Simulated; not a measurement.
Molecular dynamics of AlN2H4Cl (part 1 of 3)

The run: molecular dynamics of AlN2H4Cl. Method and program: RKS r2SCANh/def2-SVP.

It belongs to a series of runs on one base structure; here: dynamics from the highest image of the converged band. Figures and captions count atoms from 1; the log counts them from 0 in places.

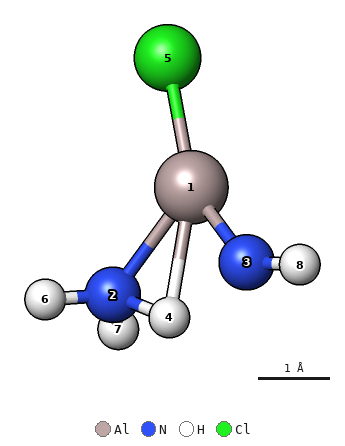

Figure 1. The structure as given in the input (ball-and-stick view, seen at a tilt; atoms are numbered from 1 in the order of the input). Sticks mark near contacts. Bond lengths as drawn: Al–Cl 2.10 Å, Al–H 1.92 Å, Al–N 1.70 to 1.95 Å and H–N 1.01 to 1.19 Å.

## The input
```yaml
crystal:
  periodic: [false, false, false]
  atoms:
    - { symbol: Al, position_ang: [-0.766551, 0.309252, 0.513484] }
    - { symbol: "N", position_ang: [0.809078, 0.451835, -0.619239] }
    - { symbol: "N", position_ang: [-0.459004, -1.360833, 0.462956] }
    - { symbol: H, position_ang: [0.616184, -0.693355, -0.367499] }
    - { symbol: Cl, position_ang: [-1.813181, 2.038614, 1.081692] }
    - { symbol: H, position_ang: [0.740857, 0.679798, -1.608906] }
    - { symbol: H, position_ang: [1.693147, 0.814914, -0.269032] }
    - { symbol: H, position_ang: [-0.82043, -2.240325, 0.806445] }
basis:
  gaussian: { orbitals: def2-SVP }
hamiltonian:
  xc: r2scanh
md:
  timestep: 0.5
  n_steps: 200
  ensemble: nve
  temperature: 100.0
  initial_velocities: maxwell_boltzmann
  seed: 6508
```

Run on 2 threads of Intel Xeon (Granite Rapids), 16 GiB of memory available, shared host.

Launch command:
```bash
dft run input.yaml --threads 2 --pin off --max-ram 3072MiB --backend cpu --events-out ev --progress --plain --runs-dir out
```

## What the program printed
```
Engine: dft, x86_64-unknown-linux-gnu
Functional definition: r2SCANh
  parameter a = 0.1
  parameter k0 = 0.174
  parameter k1 = 0.065
  parameter a1 = 4.9479
  exchange = (1 - a)*r2scan_x(k0 = k0, k1 = k1, a1 = a1) + a*exact_x
  correlation = r2scan_c
881 factors; integrals over basis functions are off by at most 2.9e-4 eV
mean field evaluation 1: about -22141.6534 eV, gradient 7.7e1 eV
mean field evaluation 2: about -22076.6969 eV, gradient 1.4e2 eV
mean field evaluation 4: about -22154.1967 eV, gradient 1.6e1 eV
mean field evaluation 8: about -22154.7246 eV, gradient 3.9e-1 eV
mean field evaluation 16: about -22154.7250 eV, gradient 3.8e-5 eV
mean field -22154.72497821 eV, -814.1711259371 hartree, gradient 3.8e-5 eV, S^2 0.000000; 0 other end points of the search recorded, 0 dependent functions left out
the calculation of the forces begins
reference -22154.72498755 eV, -814.1711262806 hartree; 24, 24 occupied and 60, 60 virtual orbitals, 881 factors
md step     0: t =     0.00 fs  T =   100.0 K  F+E_penalty+E_count = -22154.72497821 eV  E_kin = 0.077556 eV  conserved = -22154.64742221 eV  (27 SCF iters)
these checks for a lower state are left out or cut short: starts, cluster_reference, orbital_swaps, neighbouring_geometries, increment
881 factors; integrals over basis functions are off by at most 3.0e-4 eV
mean field -22154.72246033 eV, -814.1710334070 hartree, gradient 1.6e-5 eV, S^2 0.000000; 0 other end points of the search recorded, 0 dependent functions left out
the calculation of the forces begins
reference -22154.72246968 eV, -814.1710337506 hartree; 24, 24 occupied and 60, 60 virtual orbitals, 881 factors
md step     1: t =     0.50 fs  T =    96.8 K  F+E_penalty+E_count = -22154.72246033 eV  E_kin = 0.075102 eV  conserved = -22154.64735837 eV  (30 SCF iters)
[... from here on the SCF iterations and repeated set-up lines of each step are left out, up to the last step ...]
md step     2: t =     1.00 fs  T =    88.6 K  F+E_penalty+E_count = -22154.71591162 eV  E_kin = 0.068707 eV  conserved = -22154.64720433 eV  (24 SCF iters)
md step     3: t =     1.50 fs  T =    78.3 K  F+E_penalty+E_count = -22154.70771619 eV  E_kin = 0.060689 eV  conserved = -22154.64702753 eV  (25 SCF iters)
md step     4: t =     2.00 fs  T =    69.3 K  F+E_penalty+E_count = -22154.70062268 eV  E_kin = 0.053722 eV  conserved = -22154.64690115 eV  (25 SCF iters)
md step     5: t =     2.50 fs  T =    64.1 K  F+E_penalty+E_count = -22154.69660443 eV  E_kin = 0.049731 eV  conserved = -22154.64687331 eV  (23 SCF iters)
md step     6: t =     3.00 fs  T =    63.4 K  F+E_penalty+E_count = -22154.69610424 eV  E_kin = 0.049156 eV  conserved = -22154.64694871 eV  (24 SCF iters)
md step     7: t =     3.50 fs  T =    65.6 K  F+E_penalty+E_count = -22154.69795295 eV  E_kin = 0.050863 eV  conserved = -22154.64709007 eV  (25 SCF iters)
md step     8: t =     4.00 fs  T =    68.0 K  F+E_penalty+E_count = -22154.69994846 eV  E_kin = 0.052713 eV  conserved = -22154.64723578 eV  (25 SCF iters)
md step     9: t =     4.50 fs  T =    67.7 K  F+E_penalty+E_count = -22154.69982302 eV  E_kin = 0.052499 eV  conserved = -22154.64732388 eV  (25 SCF iters)
md step    10: t =     5.00 fs  T =    63.1 K  F+E_penalty+E_count = -22154.69621950 eV  E_kin = 0.048906 eV  conserved = -22154.64731378 eV  (24 SCF iters)
md step    11: t =     5.50 fs  T =    54.3 K  F+E_penalty+E_count = -22154.68932440 eV  E_kin = 0.042122 eV  conserved = -22154.64720240 eV  (24 SCF iters)
md step    12: t =     6.00 fs  T =    43.7 K  F+E_penalty+E_count = -22154.68090015 eV  E_kin = 0.033869 eV  conserved = -22154.64703138 eV  (25 SCF iters)
md step    13: t =     6.50 fs  T =    34.5 K  F+E_penalty+E_count = -22154.67361897 eV  E_kin = 0.026743 eV  conserved = -22154.64687633 eV  (25 SCF iters)
md step    14: t =     7.00 fs  T =    29.7 K  F+E_penalty+E_count = -22154.66988240 eV  E_kin = 0.023068 eV  conserved = -22154.64681430 eV  (24 SCF iters)
md step    15: t =     7.50 fs  T =    30.6 K  F+E_penalty+E_count = -22154.67063962 eV  E_kin = 0.023758 eV  conserved = -22154.64688149 eV  (24 SCF iters)
md step    16: t =     8.00 fs  T =    35.8 K  F+E_penalty+E_count = -22154.67484701 eV  E_kin = 0.027799 eV  conserved = -22154.64704780 eV  (24 SCF iters)
md step    17: t =     8.50 fs  T =    42.2 K  F+E_penalty+E_count = -22154.67993174 eV  E_kin = 0.032700 eV  conserved = -22154.64723194 eV  (24 SCF iters)
md step    18: t =     9.00 fs  T =    46.0 K  F+E_penalty+E_count = -22154.68303669 eV  E_kin = 0.035691 eV  conserved = -22154.64734602 eV  (24 SCF iters)
md step    19: t =     9.50 fs  T =    45.2 K  F+E_penalty+E_count = -22154.68237388 eV  E_kin = 0.035033 eV  conserved = -22154.64734056 eV  (24 SCF iters)
md step    20: t =    10.00 fs  T =    39.7 K  F+E_penalty+E_count = -22154.67799846 eV  E_kin = 0.030774 eV  conserved = -22154.64722466 eV  (24 SCF iters)
md step    21: t =    10.50 fs  T =    31.8 K  F+E_penalty+E_count = -22154.67168241 eV  E_kin = 0.024626 eV  conserved = -22154.64705597 eV  (27 SCF iters)
md step    22: t =    11.00 fs  T =    24.7 K  F+E_penalty+E_count = -22154.66603182 eV  E_kin = 0.019122 eV  conserved = -22154.64691015 eV  (25 SCF iters)
md step    23: t =    11.50 fs  T =    21.2 K  F+E_penalty+E_count = -22154.66331409 eV  E_kin = 0.016468 eV  conserved = -22154.64684628 eV  (24 SCF iters)
md step    24: t =    12.00 fs  T =    22.8 K  F+E_penalty+E_count = -22154.66453213 eV  E_kin = 0.017648 eV  conserved = -22154.64688402 eV  (23 SCF iters)
md step    25: t =    12.50 fs  T =    28.5 K  F+E_penalty+E_count = -22154.66910578 eV  E_kin = 0.022105 eV  conserved = -22154.64700097 eV  (24 SCF iters)
md step    26: t =    13.00 fs  T =    36.2 K  F+E_penalty+E_count = -22154.67521141 eV  E_kin = 0.028064 eV  conserved = -22154.64714720 eV  (23 SCF iters)
md step    27: t =    13.50 fs  T =    42.9 K  F+E_penalty+E_count = -22154.68056536 eV  E_kin = 0.033300 eV  conserved = -22154.64726539 eV  (24 SCF iters)
md step    28: t =    14.00 fs  T =    46.4 K  F+E_penalty+E_count = -22154.68333300 eV  E_kin = 0.036024 eV  conserved = -22154.64730874 eV  (23 SCF iters)
md step    29: t =    14.50 fs  T =    45.9 K  F+E_penalty+E_count = -22154.68286900 eV  E_kin = 0.035614 eV  conserved = -22154.64725538 eV  (25 SCF iters)
md step    30: t =    15.00 fs  T =    42.5 K  F+E_penalty+E_count = -22154.68004769 eV  E_kin = 0.032927 eV  conserved = -22154.64712039 eV  (25 SCF iters)
md step    31: t =    15.50 fs  T =    38.7 K  F+E_penalty+E_count = -22154.67700387 eV  E_kin = 0.030046 eV  conserved = -22154.64695837 eV  (23 SCF iters)
md step    32: t =    16.00 fs  T =    37.9 K  F+E_penalty+E_count = -22154.67626459 eV  E_kin = 0.029418 eV  conserved = -22154.64684631 eV  (24 SCF iters)
md step    33: t =    16.50 fs  T =    42.2 K  F+E_penalty+E_count = -22154.67955826 eV  E_kin = 0.032713 eV  conserved = -22154.64684551 eV  (24 SCF iters)
md step    34: t =    17.00 fs  T =    51.5 K  F+E_penalty+E_count = -22154.68688577 eV  E_kin = 0.039923 eV  conserved = -22154.64696317 eV  (24 SCF iters)
md step    35: t =    17.50 fs  T =    63.5 K  F+E_penalty+E_count = -22154.69642431 eV  E_kin = 0.049282 eV  conserved = -22154.64714253 eV  (25 SCF iters)
md step    36: t =    18.00 fs  T =    74.9 K  F+E_penalty+E_count = -22154.70539448 eV  E_kin = 0.058100 eV  conserved = -22154.64729464 eV  (24 SCF iters)
md step    37: t =    18.50 fs  T =    82.6 K  F+E_penalty+E_count = -22154.71142443 eV  E_kin = 0.064077 eV  conserved = -22154.64734719 eV  (24 SCF iters)
md step    38: t =    19.00 fs  T =    85.6 K  F+E_penalty+E_count = -22154.71366465 eV  E_kin = 0.066383 eV  conserved = -22154.64728125 eV  (24 SCF iters)
md step    39: t =    19.50 fs  T =    85.1 K  F+E_penalty+E_count = -22154.71309638 eV  E_kin = 0.065962 eV  conserved = -22154.64713475 eV  (25 SCF iters)
md step    40: t =    20.00 fs  T =    83.8 K  F+E_penalty+E_count = -22154.71196438 eV  E_kin = 0.064987 eV  conserved = -22154.64697727 eV  (25 SCF iters)
md step    41: t =    20.50 fs  T =    84.9 K  F+E_penalty+E_count = -22154.71271095 eV  E_kin = 0.065838 eV  conserved = -22154.64687323 eV  (25 SCF iters)
md step    42: t =    21.00 fs  T =    90.4 K  F+E_penalty+E_count = -22154.71697444 eV  E_kin = 0.070121 eV  conserved = -22154.64685369 eV  (25 SCF iters)
md step    43: t =    21.50 fs  T =   100.8 K  F+E_penalty+E_count = -22154.72509020 eV  E_kin = 0.078181 eV  conserved = -22154.64690925 eV  (25 SCF iters)
md step    44: t =    22.00 fs  T =   115.0 K  F+E_penalty+E_count = -22154.73621753 eV  E_kin = 0.089216 eV  conserved = -22154.64700131 eV  (27 SCF iters)
md step    45: t =    22.50 fs  T =   131.3 K  F+E_penalty+E_count = -22154.74893193 eV  E_kin = 0.101851 eV  conserved = -22154.64708116 eV  (31 SCF iters)
md step    46: t =    23.00 fs  T =   148.2 K  F+E_penalty+E_count = -22154.76200458 eV  E_kin = 0.114902 eV  conserved = -22154.64710260 eV  (30 SCF iters)
md step    47: t =    23.50 fs  T =   165.2 K  F+E_penalty+E_count = -22154.77513866 eV  E_kin = 0.128106 eV  conserved = -22154.64703241 eV  (30 SCF iters)
md step    48: t =    24.00 fs  T =   183.9 K  F+E_penalty+E_count = -22154.78948619 eV  E_kin = 0.142624 eV  conserved = -22154.64686184 eV  (29 SCF iters)
md step    49: t =    24.50 fs  T =   207.8 K  F+E_penalty+E_count = -22154.80777574 eV  E_kin = 0.161161 eV  conserved = -22154.64661502 eV  (29 SCF iters)
md step    50: t =    25.00 fs  T =   241.8 K  F+E_penalty+E_count = -22154.83391844 eV  E_kin = 0.187568 eV  conserved = -22154.64635089 eV  (29 SCF iters)
md step    51: t =    25.50 fs  T =   291.4 K  F+E_penalty+E_count = -22154.87210673 eV  E_kin = 0.225962 eV  conserved = -22154.64614438 eV  (30 SCF iters)
md step    52: t =    26.00 fs  T =   360.6 K  F+E_penalty+E_count = -22154.92569662 eV  E_kin = 0.279636 eV  conserved = -22154.64606067 eV  (29 SCF iters)
md step    53: t =    26.50 fs  T =   451.5 K  F+E_penalty+E_count = -22154.99627550 eV  E_kin = 0.350128 eV  conserved = -22154.64614774 eV  (29 SCF iters)
md step    54: t =    27.00 fs  T =   562.9 K  F+E_penalty+E_count = -22155.08303540 eV  E_kin = 0.436568 eV  conserved = -22154.64646728 eV  (29 SCF iters)
md step    55: t =    27.50 fs  T =   689.6 K  F+E_penalty+E_count = -22155.18199975 eV  E_kin = 0.534847 eV  conserved = -22154.64715296 eV  (29 SCF iters)
md step    56: t =    28.00 fs  T =   819.9 K  F+E_penalty+E_count = -22155.28433359 eV  E_kin = 0.635919 eV  conserved = -22154.64841413 eV  (29 SCF iters)
md step    57: t =    28.50 fs  T =   932.9 K  F+E_penalty+E_count = -22155.37384718 eV  E_kin = 0.723511 eV  conserved = -22154.65033609 eV  (29 SCF iters)
md step    58: t =    29.00 fs  T =   998.5 K  F+E_penalty+E_count = -22155.42674357 eV  E_kin = 0.774374 eV  conserved = -22154.65236984 eV  (29 SCF iters)
md step    59: t =    29.50 fs  T =   990.2 K  F+E_penalty+E_count = -22155.42077793 eV  E_kin = 0.767954 eV  conserved = -22154.65282393 eV  (28 SCF iters)
md step    60: t =    30.00 fs  T =   914.6 K  F+E_penalty+E_count = -22155.35917287 eV  E_kin = 0.709344 eV  conserved = -22154.64982876 eV  (28 SCF iters)
md step    61: t =    30.50 fs  T =   835.5 K  F+E_penalty+E_count = -22155.29272192 eV  E_kin = 0.647951 eV  conserved = -22154.64477131 eV  (29 SCF iters)
md step    62: t =    31.00 fs  T =   840.7 K  F+E_penalty+E_count = -22155.29517904 eV  E_kin = 0.652015 eV  conserved = -22154.64316424 eV  (27 SCF iters)
md step    63: t =    31.50 fs  T =   955.4 K  F+E_penalty+E_count = -22155.38839452 eV  E_kin = 0.740994 eV  conserved = -22154.64740060 eV  (27 SCF iters)
md step    64: t =    32.00 fs  T =  1107.9 K  F+E_penalty+E_count = -22155.51200355 eV  E_kin = 0.859257 eV  conserved = -22154.65274701 eV  (27 SCF iters)
md step    65: t =    32.50 fs  T =  1201.2 K  F+E_penalty+E_count = -22155.58622041 eV  E_kin = 0.931613 eV  conserved = -22154.65460757 eV  (27 SCF iters)
md step    66: t =    33.00 fs  T =  1192.0 K  F+E_penalty+E_count = -22155.57758272 eV  E_kin = 0.924496 eV  conserved = -22154.65308708 eV  (27 SCF iters)
md step    67: t =    33.50 fs  T =  1099.3 K  F+E_penalty+E_count = -22155.50291195 eV  E_kin = 0.852602 eV  conserved = -22154.65031040 eV  (29 SCF iters)
md step    68: t =    34.00 fs  T =   971.2 K  F+E_penalty+E_count = -22155.40096564 eV  E_kin = 0.753193 eV  conserved = -22154.64777244 eV  (27 SCF iters)
md step    69: t =    34.50 fs  T =   855.6 K  F+E_penalty+E_count = -22155.30958204 eV  E_kin = 0.663580 eV  conserved = -22154.64600207 eV  (27 SCF iters)
md step    70: t =    35.00 fs  T =   788.1 K  F+E_penalty+E_count = -22155.25622948 eV  E_kin = 0.611201 eV  conserved = -22154.64502806 eV  (28 SCF iters)
md step    71: t =    35.50 fs  T =   788.8 K  F+E_penalty+E_count = -22155.25647039 eV  E_kin = 0.611737 eV  conserved = -22154.64473315 eV  (28 SCF iters)
md step    72: t =    36.00 fs  T =   864.1 K  F+E_penalty+E_count = -22155.31517983 eV  E_kin = 0.670175 eV  conserved = -22154.64500487 eV  (27 SCF iters)
md step    73: t =    36.50 fs  T =  1008.6 K  F+E_penalty+E_count = -22155.42802864 eV  E_kin = 0.782218 eV  conserved = -22154.64581025 eV  (28 SCF iters)
md step    74: t =    37.00 fs  T =  1205.3 K  F+E_penalty+E_count = -22155.58201477 eV  E_kin = 0.934772 eV  conserved = -22154.64724299 eV  (27 SCF iters)
md step    75: t =    37.50 fs  T =  1424.7 K  F+E_penalty+E_count = -22155.75444175 eV  E_kin = 1.104960 eV  conserved = -22154.64948223 eV  (27 SCF iters)
md step    76: t =    38.00 fs  T =  1622.9 K  F+E_penalty+E_count = -22155.91117840 eV  E_kin = 1.258629 eV  conserved = -22154.65254921 eV  (26 SCF iters)
md step    77: t =    38.50 fs  T =  1744.0 K  F+E_penalty+E_count = -22156.00823763 eV  E_kin = 1.352543 eV  conserved = -22154.65569508 eV  (26 SCF iters)
md step    78: t =    39.00 fs  T =  1739.5 K  F+E_penalty+E_count = -22156.00571266 eV  E_kin = 1.349076 eV  conserved = -22154.65663648 eV  (26 SCF iters)
md step    79: t =    39.50 fs  T =  1611.9 K  F+E_penalty+E_count = -22155.90259166 eV  E_kin = 1.250124 eV  conserved = -22154.65246716 eV  (26 SCF iters)
md step    80: t =    40.00 fs  T =  1455.8 K  F+E_penalty+E_count = -22155.77355201 eV  E_kin = 1.129058 eV  conserved = -22154.64449373 eV  (26 SCF iters)
md step    81: t =    40.50 fs  T =  1417.1 K  F+E_penalty+E_count = -22155.74002040 eV  E_kin = 1.099029 eV  conserved = -22154.64099106 eV  (26 SCF iters)
md step    82: t =    41.00 fs  T =  1555.1 K  F+E_penalty+E_count = -22155.85267944 eV  E_kin = 1.206101 eV  conserved = -22154.64657862 eV  (28 SCF iters)
md step    83: t =    41.50 fs  T =  1774.2 K  F+E_penalty+E_count = -22156.03032054 eV  E_kin = 1.376006 eV  conserved = -22154.65431503 eV  (26 SCF iters)
md step    84: t =    42.00 fs  T =  1928.3 K  F+E_penalty+E_count = -22156.15265402 eV  E_kin = 1.495520 eV  conserved = -22154.65713412 eV  (28 SCF iters)
md step    85: t =    42.50 fs  T =  1945.6 K  F+E_penalty+E_count = -22156.16423732 eV  E_kin = 1.508948 eV  conserved = -22154.65528950 eV  (28 SCF iters)
md step    86: t =    43.00 fs  T =  1842.8 K  F+E_penalty+E_count = -22156.08100940 eV  E_kin = 1.429171 eV  conserved = -22154.65183852 eV  (28 SCF iters)
md step    87: t =    43.50 fs  T =  1676.7 K  F+E_penalty+E_count = -22155.94908276 eV  E_kin = 1.300349 eV  conserved = -22154.64873342 eV  (28 SCF iters)
md step    88: t =    44.00 fs  T =  1505.1 K  F+E_penalty+E_count = -22155.81385764 eV  E_kin = 1.167296 eV  conserved = -22154.64656176 eV  (28 SCF iters)
md step    89: t =    44.50 fs  T =  1371.1 K  F+E_penalty+E_count = -22155.70864050 eV  E_kin = 1.063350 eV  conserved = -22154.64529096 eV  (28 SCF iters)
```

Timing: the r2SCANh/def2-SVP dynamics run behind this (8 atoms in its input) needed 4 min of wall time on 2 threads of Intel Xeon 6975P-C (Granite Rapids). The machine was shared, so the time is rough. The program was a development build.
